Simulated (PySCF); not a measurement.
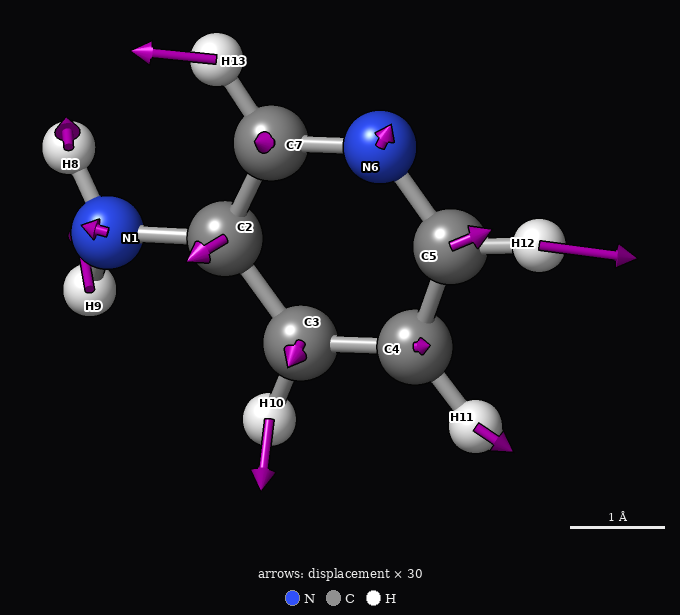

A relaxation of C5H6N2. The starting structure is drawn; purple arrows show the displacements, magnified 30 times. The two geometries are superimposed by the best rigid fit.

A ball-and-stick model, seen at a tilt.

The start comes from GFN2-xTB.

Method: PBE0-D3(BJ)/def2-SVP geometry optimisation, gas phase (PySCF). 

Atoms of which element are displaced furthest, and by how much?

Hydrogen: up to 0.036 Å, against 0.019 Å for carbon.

What did the optimiser do to the structure, and how much energy did it gain?

The energy falls by 2.90 kJ/mol in 5 geometry steps. Largest force component: 0.55 eV/Å at the start, 0.015 eV/Å at the end. The largest moves after the best rigid fit, 0.036 Å, are those of H9 and H12. Largest moves by element: H 0.036 Å, C 0.019 Å, N 0.010 Å. Some distances before and after: C5–H12 1.081 → 1.095 Å, C3–H10 1.082 → 1.094 Å, C2–C7 1.400 → 1.410 Å, C5–N6 1.323 → 1.331 Å.

Timing: the PBE0-D3(BJ)/def2-SVP geometry optimisation behind this (13 atoms in its input) took 34 s (wall time) on one thread (processor not recorded).
